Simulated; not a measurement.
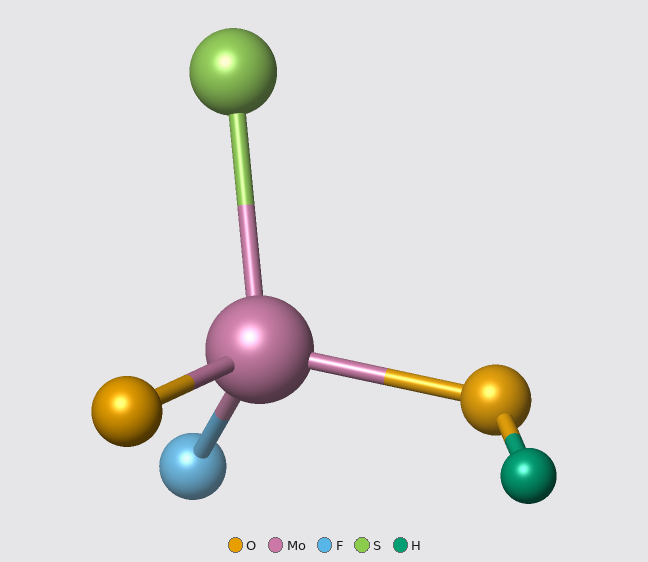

The structure as it stands in the input.

Input file:

```yaml
crystal:
  periodic: [false, false, false]
  atoms:
    - {symbol: O, position_ang: [-1.383406, 0.227133, 1.044604]}
    - {symbol: Mo, position_ang: [-0.304068, 0.127916, -0.218565]}
    - {symbol: O, position_ang: [1.304988, -0.572072, 0.387398]}
    - {symbol: F, position_ang: [-1.011356, -0.918325, -1.556855]}
    - {symbol: S, position_ang: [0.040689, 2.070835, -0.947466]}
    - {symbol: H, position_ang: [1.395253, -0.999486, 1.244784]}
basis:
  gaussian: {orbitals: def2-SVP}
hamiltonian: {xc: {name: r2SCAN}, dispersion: d3bj}
md: {timestep: 0.5 fs, n_steps: 50, ensemble: nvt_langevin, temperature: 1500, initial_velocities: maxwell_boltzmann, friction: 0.01, seed: 969}
```

It was started with:

```sh
dft run in.yaml --threads 4 --pin off --events-out ev --progress --plain --max-ram 10444MiB
```

Result (its end):

```
mean field -19511.02820084 eV, -717.0170613308 hartree, gradient 1.6e-5 eV, S^2 0.000000; 1 other end points of the search recorded, 0 dependent functions left out
the calculation of the forces begins
reference -19511.02822535 eV, -717.0170622318 hartree; 28, 28 occupied and 68, 68 virtual orbitals, 1000 factors
md step    50: t =    25.00 fs  T =   429.7 K  F+E_penalty+E_count = -19511.07012375 eV  E_kin = 0.333292 eV  (38 SCF iters, 7 dispersion substeps)
Total energy: -19511.07014827 eV, -717.0186028705 hartree
Atom 0 at    -1.248184    -0.124101     1.198427 Å, force    -1.738537     0.972496     0.712174 eV/Å
Atom 1 at    -0.361286     0.168448    -0.169340 Å, force     3.598020    -0.726313    -2.087332 eV/Å
Atom 2 at     1.205795    -0.759803     0.526485 Å, force    -0.981655     1.028111    -1.037941 eV/Å
Atom 3 at    -0.839782    -0.866806    -1.642387 Å, force    -0.182067     0.337903     0.792784 eV/Å
Atom 4 at     0.029194     2.198033    -1.128945 Å, force    -0.626142    -2.097190     1.902030 eV/Å
Atom 5 at     1.040541    -1.417341     1.235224 Å, force    -0.069619     0.484992    -0.281714 eV/Å
Dipole moment:     0.017829    -0.391344     0.328477 e Å
```

The run converged.

Timing: the calculation behind this (6 atoms in its input) took 2.1 min of wall time on 4 threads of Arm Neoverse V1. The host was shared, and the program was a development build.
